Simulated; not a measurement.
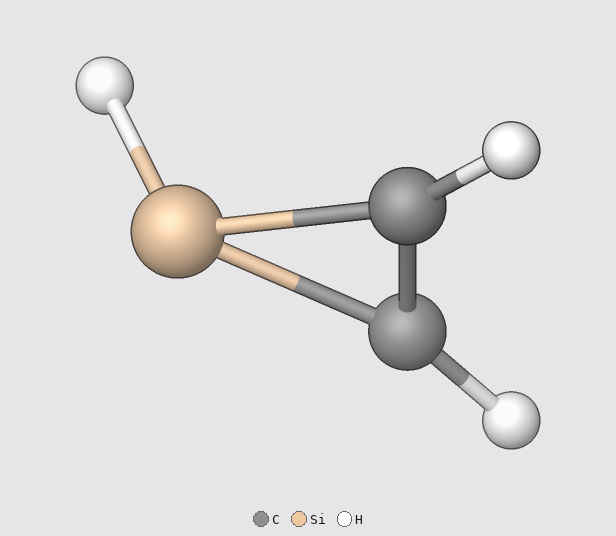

State: neutral, doublet. The computed structure is the end point of a PBE0-D4/def2-TZVP optimisation. No frequency run is at hand to confirm it as a minimum. Method: UKS PBE0-D4/def2-TZVPP.

What does the calculation give?

The species is C2H3Si.
- HOMO energy (Kohn–Sham orbital): −6.07 eV
- ⟨S²⟩ of the determinant: 0.755

Timing: the PBE0-D4/def2-TZVPP run behind this (6 atoms in its input) took 2.5 s (wall time) on 2 threads of Arm Neoverse V1. The host was shared, so the time is rough. The program was a development build.
